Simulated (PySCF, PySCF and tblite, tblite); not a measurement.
# C₄H₈SSe: a path driven as ring inversion, and NMR exchange, part 2 of 4

PySCF and tblite. Atoms count from 0. Earlier steps stand in the parts before.

### 15 Saddle search, leg 7

Job settings and geometry (Å):

```
{"job": {"xc": "GFN2-xTB", "basis": "xTB", "kind": "saddle"}, "charge": 0, "multiplicity": 1}
C      1.379434    -0.812524     0.103912
C      1.437763     0.709613    -0.024303
Se     0.043329     1.642075     1.008655
C     -1.425976     0.811898    -0.006316
C     -1.390864    -0.717098     0.000185
S     -0.065358    -1.433798     1.022685
H      1.363826    -1.285784    -0.878621
H      2.229795    -1.193119     0.667221
H      2.388017     1.104589     0.334958
H      1.301932     1.022477    -1.062091
H     -2.341592     1.190854     0.449486
H     -1.353680     1.200475    -1.024989
H     -1.258557    -1.111012    -1.008244
H     -2.308068    -1.128646     0.417462
```

Output:

```text
step      E/eV     max force
  0    -518.19999   0.0666
  1    -518.19842   0.0851
  2    -518.19838   0.0520
  3    -518.19863   0.0102
  4    -518.19865   0.0057
  5    -518.19865   0.0024
lowest wavenumbers (cm-1): -102.9 119.9 180.3 239.0 335.3 417.0
```

Point group Cs; 1 imaginary mode, 103i cm⁻¹, carried by C0, C4, C1, C3. It was not shown to link both ends.

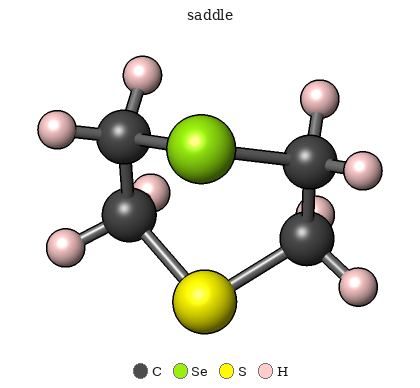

The saddle point.

### 16 Shieldings, start: BHandHLYP/pcSseg-1

Job settings and geometry (Å):

```
{"job": {"kind": "nmr", "xc": "BHandHLYP", "basis": "pcSseg-1", "pop": false}, "charge": 0, "multiplicity": 1}
C      1.449642    -0.622794     0.068282
C      1.383654     0.885312    -0.032369
Se    -0.168826     1.634205     0.927423
C     -1.522598     0.612791    -0.080607
C     -1.310096    -0.881547     0.022484
S      0.151002    -1.449951    -0.907209
H      2.388718    -0.989503    -0.347736
H      1.360544    -0.959777     1.102775
H      2.261987     1.340031     0.430145
H      1.316730     1.206395    -1.073919
H     -2.484891     0.894615     0.351513
H     -1.482331     0.944142    -1.120299
H     -2.150172    -1.415465    -0.423153
H     -1.194041    -1.198927     1.060504
```

Output:

```text
coarse grid: 54144 points
cycle   1  E = -2956.5292671434  dE = -2.551e-01  |g| = 5.760e-01  |ddm| = 3.501e+00
cycle   2  E = -2956.5518294574  dE = -2.256e-02  |g| = 2.573e-01  |ddm| = 5.116e-01
cycle   3  E = -2956.5571977317  dE = -5.368e-03  |g| = 6.851e-02  |ddm| = 2.235e-01
cycle   4  E = -2956.5579915221  dE = -7.938e-04  |g| = 2.186e-02  |ddm| = 7.424e-02
cycle   5  E = -2956.5581049401  dE = -1.134e-04  |g| = 5.259e-03  |ddm| = 2.276e-02
cycle   6  E = -2956.5581105838  dE = -5.644e-06  |g| = 1.405e-03  |ddm| = 7.378e-03
final grid: 112632 points
cycle   7  E = -2956.5580849910  dE = -9.976e-08  |g| = 1.531e-03  |ddm| = 3.690e-03
cycle   8  E = -2956.5580849125  dE =  7.850e-08  |g| = 1.725e-03  |ddm| = 3.045e-03
cycle   9  E = -2956.5580854430  dE = -5.305e-07  |g| = 8.140e-05  |ddm| = 1.479e-03
cycle  10  E = -2956.5580854446  dE = -1.592e-09  |g| = 2.540e-05  |ddm| = 1.163e-04
cycle  11  E = -2956.5580854448  dE = -1.892e-10  |g| = 4.678e-06  |ddm| = 3.851e-05
converged SCF energy = -2956.5580854448

GIAO shielding tensors (ppm)
atom      isotropic    diamagn.    paramagn.     s11        s22        s33       span
  0 C      147.787     247.062     -99.275    137.131    151.579    154.652     17.521
  1 C      152.611     245.071     -92.460    140.422    155.870    161.540     21.118
  2 Se    1543.831    2997.529   -1453.698   1136.754   1629.489   1865.252    728.498
  3 C      152.618     245.072     -92.454    140.432    155.870    161.551     21.119
  4 C      147.782     247.063     -99.281    137.133    151.591    154.621     17.488
  5 S      482.838    1055.038    -572.200    350.293    486.510    611.710    261.418
  6 H       29.210      29.058       0.153     23.289     27.247     37.094     13.805
  7 H       28.849      29.557      -0.708     24.803     27.682     34.062      9.259
  8 H       29.524      28.958       0.567     23.522     27.323     37.728     14.206
  9 H       28.760      29.126      -0.366     23.952     27.133     35.196     11.244
 10 H       29.525      28.957       0.567     23.523     27.323     37.728     14.205
 11 H       28.760      29.126      -0.365     23.951     27.133     35.198     11.246
 12 H       29.210      29.058       0.152     23.287     27.248     37.094     13.807
 13 H       28.849      29.557      -0.708     24.803     27.683     34.060      9.258
```

Wall time 16 s (1 thread of Intel Xeon 6975P-C, shared host); peak memory 0.85 GiB.

In short: HOMO -7.24 eV, LUMO 1.35 eV; dipole 0.19 D.

### 17 Shieldings, saddle of leg 1: BHandHLYP/pcSseg-1

Job settings and geometry (Å):

```
{"job": {"kind": "nmr", "xc": "BHandHLYP", "basis": "pcSseg-1", "pop": false}, "charge": 0, "multiplicity": 1}
C      1.420211    -0.616987     0.016520
C      1.512396     0.895210     0.024382
Se    -0.181359     1.902447    -0.297714
C     -1.660403     0.584689    -0.048402
C     -1.270895    -0.878839    -0.032726
S      0.145933    -1.273342    -1.105393
H      2.364997    -1.042644    -0.322165
H      1.193551    -1.011392     1.008572
H      1.914359     1.245404     0.977536
H      2.157999     1.245640    -0.782899
H     -2.171837     0.851263     0.879022
H     -2.319831     0.798112    -0.891552
H     -2.100691    -1.485380    -0.396236
H     -1.004431    -1.214179     0.971056
```

Output:

```text
coarse grid: 54144 points
cycle   1  E = -2956.5112900360  dE = -2.790e-01  |g| = 5.779e-01  |ddm| = 3.513e+00
cycle   2  E = -2956.5340323102  dE = -2.274e-02  |g| = 2.640e-01  |ddm| = 5.949e-01
cycle   3  E = -2956.5410279924  dE = -6.996e-03  |g| = 7.664e-02  |ddm| = 2.941e-01
cycle   4  E = -2956.5422471299  dE = -1.219e-03  |g| = 2.521e-02  |ddm| = 8.710e-02
cycle   5  E = -2956.5423890327  dE = -1.419e-04  |g| = 5.096e-03  |ddm| = 2.615e-02
cycle   6  E = -2956.5423941561  dE = -5.123e-06  |g| = 1.371e-03  |ddm| = 7.737e-03
final grid: 112632 points
cycle   7  E = -2956.5424075810  dE = -1.415e-07  |g| = 1.451e-03  |ddm| = 3.848e-03
cycle   8  E = -2956.5424075472  dE =  3.378e-08  |g| = 1.594e-03  |ddm| = 2.868e-03
cycle   9  E = -2956.5424079836  dE = -4.364e-07  |g| = 8.149e-05  |ddm| = 1.363e-03
cycle  10  E = -2956.5424079853  dE = -1.708e-09  |g| = 2.508e-05  |ddm| = 1.263e-04
cycle  11  E = -2956.5424079855  dE = -1.992e-10  |g| = 5.339e-06  |ddm| = 4.542e-05
converged SCF energy = -2956.5424079855

GIAO shielding tensors (ppm)
atom      isotropic    diamagn.    paramagn.     s11        s22        s33       span
  0 C      149.386     247.000     -97.614    136.339    141.741    170.076     33.738
  1 C      155.522     243.531     -88.009    121.404    167.127    178.037     56.633
  2 Se    1696.648    2995.463   -1298.815   1589.973   1603.209   1896.760    306.787
  3 C      155.331     243.568     -88.237    121.599    166.759    177.634     56.036
  4 C      149.333     247.015     -97.682    135.968    142.101    169.930     33.962
  5 S      521.831    1055.012    -533.180    433.265    513.979    618.250    184.986
  6 H       28.857      28.923      -0.065     22.892     27.047     36.633     13.741
  7 H       29.654      30.410      -0.756     24.254     28.419     36.290     12.036
  8 H       28.614      28.671      -0.057     21.514     27.338     36.989     15.475
  9 H       28.892      28.848       0.044     22.542     27.428     36.706     14.164
 10 H       28.617      28.669      -0.052     21.531     27.317     37.003     15.472
 11 H       28.882      28.857       0.025     22.571     27.403     36.672     14.101
 12 H       28.854      28.926      -0.072     22.899     27.035     36.627     13.727
 13 H       29.678      30.429      -0.751     24.346     28.407     36.281     11.935
```

It took 16 s on 1 thread of Intel Xeon 6975P-C, shared host; peak memory 0.97 GiB.

In short: HOMO -6.86 eV, LUMO 1.49 eV; dipole 1.86 D.

### 18 Shieldings, end: BHandHLYP/pcSseg-1

Job settings and geometry (Å):

```
{"job": {"kind": "nmr", "xc": "BHandHLYP", "basis": "pcSseg-1", "pop": false}, "charge": 0, "multiplicity": 1}
C      1.262777    -0.738281     0.485942
C      1.476490     0.441913    -0.431315
Se     0.209862     1.910992    -0.032684
C     -1.332830     0.745704     0.396425
C     -1.373254    -0.471588    -0.496080
S     -0.176005    -1.760434     0.005510
H      2.109274    -1.423995     0.435772
H      1.133897    -0.417992     1.521749
H      2.470676     0.868767    -0.286582
H      1.363115     0.157000    -1.479303
H     -1.276383     0.464907     1.450159
H     -2.217181     1.366984     0.242950
H     -1.185217    -0.205982    -1.538328
H     -2.343561    -0.965240    -0.431311
```

Output:

```text
coarse grid: 54144 points
cycle   1  E = -2956.5217372845  dE = -2.614e-01  |g| = 5.775e-01  |ddm| = 3.499e+00
cycle   2  E = -2956.5439524547  dE = -2.222e-02  |g| = 2.640e-01  |ddm| = 5.213e-01
cycle   3  E = -2956.5501384868  dE = -6.186e-03  |g| = 7.481e-02  |ddm| = 2.330e-01
cycle   4  E = -2956.5511972665  dE = -1.059e-03  |g| = 2.460e-02  |ddm| = 7.848e-02
cycle   5  E = -2956.5513363263  dE = -1.391e-04  |g| = 5.332e-03  |ddm| = 2.312e-02
cycle   6  E = -2956.5513418831  dE = -5.557e-06  |g| = 1.381e-03  |ddm| = 7.509e-03
final grid: 112632 points
cycle   7  E = -2956.5513338395  dE = -1.379e-07  |g| = 1.459e-03  |ddm| = 3.540e-03
cycle   8  E = -2956.5513337919  dE =  4.764e-08  |g| = 1.620e-03  |ddm| = 2.767e-03
cycle   9  E = -2956.5513342339  dE = -4.421e-07  |g| = 8.647e-05  |ddm| = 1.314e-03
cycle  10  E = -2956.5513342358  dE = -1.819e-09  |g| = 2.672e-05  |ddm| = 1.171e-04
cycle  11  E = -2956.5513342360  dE = -2.096e-10  |g| = 4.702e-06  |ddm| = 3.621e-05
converged SCF energy = -2956.5513342360

GIAO shielding tensors (ppm)
atom      isotropic    diamagn.    paramagn.     s11        s22        s33       span
  0 C      155.899     247.375     -91.477    148.019    153.552    166.125     18.105
  1 C      158.694     245.321     -86.627    146.851    157.887    171.345     24.494
  2 Se    1580.227    2996.886   -1416.659   1314.325   1491.478   1934.878    620.553
  3 C      158.707     245.304     -86.597    146.862    157.961    171.298     24.436
  4 C      155.848     247.365     -91.516    147.976    153.459    166.110     18.134
  5 S      520.381    1054.561    -534.181    431.731    466.059    663.352    231.621
  6 H       29.255      28.947       0.307     23.324     26.923     37.517     14.194
  7 H       28.885      29.861      -0.976     24.819     27.095     34.742      9.923
  8 H       29.336      28.830       0.506     23.084     27.011     37.914     14.830
  9 H       28.942      29.379      -0.437     24.021     27.004     35.801     11.781
 10 H       28.940      29.384      -0.444     24.022     27.001     35.797     11.775
 11 H       29.339      28.836       0.503     23.088     27.011     37.916     14.828
 12 H       28.883      29.853      -0.970     24.815     27.094     34.741      9.925
 13 H       29.249      28.954       0.296     23.318     26.919     37.511     14.193
```

Run time: 16 s. Hardware: 1 thread of Intel Xeon 6975P-C, shared host; peak memory 0.98 GiB.

In short: HOMO -7.20 eV, LUMO 1.28 eV; dipole 0.18 D.

### 19 Single-point energy, minimum 1: BHandHLYP/pcSseg-1

Job settings and geometry (Å):

```
{"job": {"kind": "sp", "xc": "BHandHLYP", "basis": "pcSseg-1", "pop": false}, "charge": 0, "multiplicity": 1}
C      1.357944    -0.558856    -0.466001
C      1.382818     0.648578     0.440281
Se    -0.068955     1.920725    -0.002705
C     -1.422333     0.545747    -0.449453
C     -1.311527    -0.657249     0.456311
S      0.066811    -1.768875    -0.002920
H      1.208874    -0.269596    -1.508217
H      2.291014    -1.118205    -0.389166
H      1.287111     0.360770     1.489232
H      2.310000     1.209866     0.310423
H     -2.388430     1.037451    -0.321609
H     -1.303699     0.266515    -1.498324
H     -2.200827    -1.283374     0.375678
H     -1.187678    -0.358860     1.499257
```

Output:

```text
coarse grid: 54144 points
cycle   1  E = -2956.5217374334  dE = -2.617e-01  |g| = 5.775e-01  |ddm| = 3.499e+00
cycle   2  E = -2956.5439540164  dE = -2.222e-02  |g| = 2.640e-01  |ddm| = 5.214e-01
cycle   3  E = -2956.5501420019  dE = -6.188e-03  |g| = 7.481e-02  |ddm| = 2.330e-01
cycle   4  E = -2956.5512010707  dE = -1.059e-03  |g| = 2.460e-02  |ddm| = 7.848e-02
cycle   5  E = -2956.5513401343  dE = -1.391e-04  |g| = 5.333e-03  |ddm| = 2.311e-02
cycle   6  E = -2956.5513456928  dE = -5.558e-06  |g| = 1.381e-03  |ddm| = 7.511e-03
final grid: 112632 points
cycle   7  E = -2956.5513466978  dE = -1.324e-07  |g| = 1.455e-03  |ddm| = 3.594e-03
cycle   8  E = -2956.5513466513  dE =  4.658e-08  |g| = 1.613e-03  |ddm| = 2.751e-03
cycle   9  E = -2956.5513470890  dE = -4.377e-07  |g| = 8.652e-05  |ddm| = 1.310e-03
cycle  10  E = -2956.5513470908  dE = -1.818e-09  |g| = 2.514e-05  |ddm| = 1.149e-04
cycle  11  E = -2956.5513470910  dE = -1.814e-10  |g| = 4.257e-06  |ddm| = 3.477e-05
converged SCF energy = -2956.5513470910
```

It took 7.3 s on 1 thread of Intel Xeon 6975P-C, shared host; peak memory 0.74 GiB.

In short: HOMO -7.20 eV, LUMO 1.28 eV; dipole 0.18 D.

**Single-point energy, minimum 4: BHandHLYP/pcSseg-1**

Job settings and geometry (Å):

```
{"job": {"kind": "sp", "xc": "BHandHLYP", "basis": "pcSseg-1", "pop": false}, "charge": 0, "multiplicity": 1}
C      1.411611    -0.885751     0.314364
C      1.397411     0.518790    -0.253356
Se     0.221210     1.740137     0.750807
C     -1.487734     0.888847     0.202858
C     -1.306830    -0.536500    -0.274959
S     -0.233939    -1.501741     0.837979
H      1.811629    -1.587652    -0.421041
H      2.017450    -0.932636     1.218604
H      2.396829     0.954507    -0.201662
H      1.065277     0.538870    -1.293380
H     -2.120849     0.918411     1.090559
H     -1.935642     1.505792    -0.580119
H     -0.886749    -0.592696    -1.278571
H     -2.266931    -1.053138    -0.272036
```

Output:

```text
coarse grid: 54144 points
cycle   1  E = -2956.5166883524  dE = -2.545e-01  |g| = 5.813e-01  |ddm| = 3.531e+00
cycle   2  E = -2956.5396645925  dE = -2.298e-02  |g| = 2.699e-01  |ddm| = 6.060e-01
cycle   3  E = -2956.5470085361  dE = -7.344e-03  |g| = 7.613e-02  |ddm| = 2.974e-01
cycle   4  E = -2956.5481800378  dE = -1.172e-03  |g| = 2.591e-02  |ddm| = 8.516e-02
cycle   5  E = -2956.5483310553  dE = -1.510e-04  |g| = 5.246e-03  |ddm| = 2.604e-02
cycle   6  E = -2956.5483367610  dE = -5.706e-06  |g| = 1.316e-03  |ddm| = 7.873e-03
final grid: 112632 points
cycle   7  E = -2956.5483300268  dE = -1.309e-07  |g| = 1.379e-03  |ddm| = 3.588e-03
cycle   8  E = -2956.5483299868  dE =  3.999e-08  |g| = 1.526e-03  |ddm| = 2.743e-03
cycle   9  E = -2956.5483304013  dE = -4.145e-07  |g| = 8.417e-05  |ddm| = 1.311e-03
cycle  10  E = -2956.5483304031  dE = -1.772e-09  |g| = 2.477e-05  |ddm| = 1.189e-04
cycle  11  E = -2956.5483304033  dE = -1.946e-10  |g| = 5.001e-06  |ddm| = 4.025e-05
converged SCF energy = -2956.5483304033
```

Run time: 7.2 s. Hardware: 1 thread of Intel Xeon 6975P-C, shared host; peak memory 0.74 GiB.

Key values: HOMO -6.97 eV, LUMO 1.36 eV; dipole 1.95 D.

Single-point energy, saddle of leg 5: BHandHLYP/pcSseg-1:

Job settings and geometry (Å):

```
{"job": {"kind": "sp", "xc": "BHandHLYP", "basis": "pcSseg-1", "pop": false}, "charge": 0, "multiplicity": 1}
C      1.343915    -0.823502     0.059458
C      1.476976     0.699027     0.002899
Se     0.061788     1.656119     0.985620
C     -1.411749     0.822593    -0.023565
C     -1.410137    -0.705698     0.034088
S     -0.070030    -1.413129     1.043132
H      1.232774    -1.245499    -0.940433
H      2.211925    -1.275980     0.536439
H      2.414605     1.033505     0.448289
H      1.432580     1.058557    -1.028165
H     -2.325386     1.236171     0.404947
H     -1.318041     1.176305    -1.053341
H     -1.316986    -1.136335    -0.963956
H     -2.322235    -1.082135     0.494589
```

Output:

```text
coarse grid: 54144 points
cycle   1  E = -2956.5083747797  dE = -2.451e-01  |g| = 5.823e-01  |ddm| = 3.566e+00
cycle   2  E = -2956.5310579164  dE = -2.268e-02  |g| = 2.721e-01  |ddm| = 6.330e-01
cycle   3  E = -2956.5385303095  dE = -7.472e-03  |g| = 7.622e-02  |ddm| = 3.299e-01
cycle   4  E = -2956.5397062315  dE = -1.176e-03  |g| = 2.639e-02  |ddm| = 8.856e-02
cycle   5  E = -2956.5398625151  dE = -1.563e-04  |g| = 5.340e-03  |ddm| = 2.839e-02
cycle   6  E = -2956.5398686165  dE = -6.101e-06  |g| = 1.333e-03  |ddm| = 8.363e-03
final grid: 112632 points
cycle   7  E = -2956.5398379279  dE = -1.516e-07  |g| = 1.395e-03  |ddm| = 4.007e-03
cycle   8  E = -2956.5398378832  dE =  4.466e-08  |g| = 1.550e-03  |ddm| = 2.869e-03
cycle   9  E = -2956.5398383224  dE = -4.392e-07  |g| = 8.997e-05  |ddm| = 1.398e-03
cycle  10  E = -2956.5398383244  dE = -2.059e-09  |g| = 2.548e-05  |ddm| = 1.295e-04
cycle  11  E = -2956.5398383246  dE = -1.937e-10  |g| = 5.635e-06  |ddm| = 5.117e-05
converged SCF energy = -2956.5398383246
```

Run time: 7.1 s. Hardware: 1 thread of Intel Xeon 6975P-C, shared host; peak memory 0.74 GiB.

Key values: HOMO -6.68 eV, LUMO 1.29 eV; dipole 2.17 D.

### 20 Single-point energy, minimum 5: BHandHLYP/pcSseg-1

Job settings and geometry (Å):

```
{"job": {"kind": "sp", "xc": "BHandHLYP", "basis": "pcSseg-1", "pop": false}, "charge": 0, "multiplicity": 1}
C      1.360964    -0.565922    -0.470307
C      1.388876     0.648338     0.426773
Se    -0.059692     1.920526    -0.026158
C     -1.418665     0.545320    -0.454302
C     -1.305389    -0.649938     0.461349
S      0.066791    -1.768977     0.002799
H      1.212038    -0.284250    -1.514669
H      2.292689    -1.126990    -0.389479
H      1.292600     0.369066     1.478016
H      2.317563     1.206150     0.292832
H     -2.383103     1.040168    -0.325899
H     -1.306067     0.256900    -1.501383
H     -2.196757    -1.274506     0.392594
H     -1.173699    -0.342502     1.500698
```

Output:

```text
coarse grid: 54144 points
cycle   1  E = -2956.5217220057  dE = -2.613e-01  |g| = 5.775e-01  |ddm| = 3.499e+00
cycle   2  E = -2956.5439392726  dE = -2.222e-02  |g| = 2.640e-01  |ddm| = 5.214e-01
cycle   3  E = -2956.5501266555  dE = -6.187e-03  |g| = 7.480e-02  |ddm| = 2.330e-01
cycle   4  E = -2956.5511851501  dE = -1.058e-03  |g| = 2.459e-02  |ddm| = 7.847e-02
cycle   5  E = -2956.5513241594  dE = -1.390e-04  |g| = 5.333e-03  |ddm| = 2.311e-02
cycle   6  E = -2956.5513297187  dE = -5.559e-06  |g| = 1.381e-03  |ddm| = 7.510e-03
final grid: 112632 points
cycle   7  E = -2956.5513332586  dE = -1.341e-07  |g| = 1.456e-03  |ddm| = 3.603e-03
cycle   8  E = -2956.5513332123  dE =  4.634e-08  |g| = 1.614e-03  |ddm| = 2.755e-03
cycle   9  E = -2956.5513336504  dE = -4.382e-07  |g| = 8.667e-05  |ddm| = 1.311e-03
cycle  10  E = -2956.5513336522  dE = -1.817e-09  |g| = 2.523e-05  |ddm| = 1.153e-04
cycle  11  E = -2956.5513336524  dE = -1.878e-10  |g| = 4.267e-06  |ddm| = 3.485e-05
converged SCF energy = -2956.5513336524
```

It took 7.1 s on 1 thread of Intel Xeon 6975P-C, shared host; peak memory 0.74 GiB.

In short: HOMO -7.20 eV, LUMO 1.28 eV; dipole 0.18 D.

**Single-point energy, minimum 6: BHandHLYP/pcSseg-1**

Job settings and geometry (Å):

```
{"job": {"kind": "sp", "xc": "BHandHLYP", "basis": "pcSseg-1", "pop": false}, "charge": 0, "multiplicity": 1}
C      1.285828    -0.627058    -0.252498
C      1.555850     0.785351     0.221946
Se    -0.099551     1.755816     0.735064
C     -1.340330     0.611382    -0.281859
C     -1.460068    -0.785186     0.292829
S      0.130541    -1.510431     0.845865
H      0.880513    -0.659973    -1.263291
H      2.208067    -1.208291    -0.230064
H      2.173769     0.776748     1.120796
H      2.058803     1.365118    -0.556013
H     -2.308236     1.114808    -0.248512
H     -0.990915     0.602666    -1.316354
H     -1.896477    -1.461883    -0.445443
H     -2.081539    -0.784451     1.187620
```

Output:

```text
coarse grid: 54144 points
cycle   1  E = -2956.5167161354  dE = -2.549e-01  |g| = 5.813e-01  |ddm| = 3.531e+00
cycle   2  E = -2956.5396914641  dE = -2.298e-02  |g| = 2.699e-01  |ddm| = 6.057e-01
cycle   3  E = -2956.5470342166  dE = -7.343e-03  |g| = 7.614e-02  |ddm| = 2.972e-01
cycle   4  E = -2956.5482062015  dE = -1.172e-03  |g| = 2.591e-02  |ddm| = 8.515e-02
cycle   5  E = -2956.5483571979  dE = -1.510e-04  |g| = 5.245e-03  |ddm| = 2.603e-02
cycle   6  E = -2956.5483629014  dE = -5.703e-06  |g| = 1.317e-03  |ddm| = 7.872e-03
final grid: 112632 points
cycle   7  E = -2956.5483464992  dE = -1.419e-07  |g| = 1.384e-03  |ddm| = 3.690e-03
cycle   8  E = -2956.5483464597  dE =  3.955e-08  |g| = 1.533e-03  |ddm| = 2.758e-03
cycle   9  E = -2956.5483468777  dE = -4.180e-07  |g| = 8.472e-05  |ddm| = 1.316e-03
cycle  10  E = -2956.5483468795  dE = -1.810e-09  |g| = 2.551e-05  |ddm| = 1.206e-04
cycle  11  E = -2956.5483468797  dE = -1.955e-10  |g| = 5.173e-06  |ddm| = 4.221e-05
converged SCF energy = -2956.5483468797
```

Wall time 7.2 s (1 thread of Intel Xeon 6975P-C, shared host); peak memory 0.74 GiB.

This run: HOMO -6.97 eV, LUMO 1.36 eV; dipole 1.94 D.

Single-point energy, saddle of leg 7: BHandHLYP/pcSseg-1:

Job settings and geometry (Å):

```
{"job": {"kind": "sp", "xc": "BHandHLYP", "basis": "pcSseg-1", "pop": false}, "charge": 0, "multiplicity": 1}
C      1.358152    -0.798705     0.066389
C      1.464569     0.725500    -0.000510
Se     0.030932     1.664408     0.972974
C     -1.426240     0.796837    -0.031243
C     -1.397395    -0.730692     0.038252
S     -0.045675    -1.406239     1.053639
H      1.254762    -1.229404    -0.930621
H      2.233792    -1.232649     0.546642
H      2.395253     1.079517     0.444345
H      1.415979     1.077009    -1.034137
H     -2.347546     1.197285     0.393275
H     -1.337853     1.144228    -1.063615
H     -1.295700    -1.167282    -0.956380
H     -2.303030    -1.119814     0.500989
```

Output:

```text
coarse grid: 54144 points
cycle   1  E = -2956.5083780203  dE = -2.451e-01  |g| = 5.823e-01  |ddm| = 3.566e+00
cycle   2  E = -2956.5310610632  dE = -2.268e-02  |g| = 2.721e-01  |ddm| = 6.330e-01
cycle   3  E = -2956.5385330589  dE = -7.472e-03  |g| = 7.622e-02  |ddm| = 3.299e-01
cycle   4  E = -2956.5397089071  dE = -1.176e-03  |g| = 2.638e-02  |ddm| = 8.856e-02
cycle   5  E = -2956.5398651521  dE = -1.562e-04  |g| = 5.340e-03  |ddm| = 2.839e-02
cycle   6  E = -2956.5398712533  dE = -6.101e-06  |g| = 1.333e-03  |ddm| = 8.363e-03
final grid: 112632 points
cycle   7  E = -2956.5398410164  dE = -1.525e-07  |g| = 1.394e-03  |ddm| = 3.996e-03
cycle   8  E = -2956.5398409717  dE =  4.463e-08  |g| = 1.549e-03  |ddm| = 2.865e-03
cycle   9  E = -2956.5398414101  dE = -4.384e-07  |g| = 8.982e-05  |ddm| = 1.397e-03
cycle  10  E = -2956.5398414122  dE = -2.045e-09  |g| = 2.543e-05  |ddm| = 1.292e-04
cycle  11  E = -2956.5398414124  dE = -1.955e-10  |g| = 5.651e-06  |ddm| = 5.102e-05
converged SCF energy = -2956.5398414124
```

Run time: 7.4 s. Hardware: 1 thread of Intel Xeon 6975P-C, shared host; peak memory 0.74 GiB.

In short: HOMO -6.68 eV, LUMO 1.29 eV; dipole 2.17 D.

(Part 2 of 4 ends here.)
